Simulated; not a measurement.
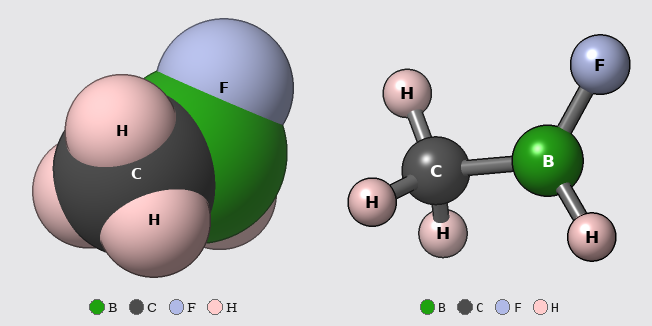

Both panels show the same species.

The computed structure is the end point of a PBE0-D4/def2-TZVP optimisation. No frequency run is at hand to confirm it as a minimum.

Which formula does it have?

Answer. CH₄BF, 7 atoms: 1 carbon, 4 hydrogen, 1 boron and 1 fluorine.

How many atoms are distinct by symmetry?

Answer. 6: 1 B, 1 C, 1 F, 1 H, 2 H, 1 H.

Give the symmetry (Schoenflies symbol).

Answer. Cs.

Time and hardware: the PBE0-D4/def2-TZVP run behind this (7 atoms in its input) needed 28 s of wall time on 2 threads of Intel Xeon Platinum 8259CL. The host was shared, so the time is rough. The program was a development build.
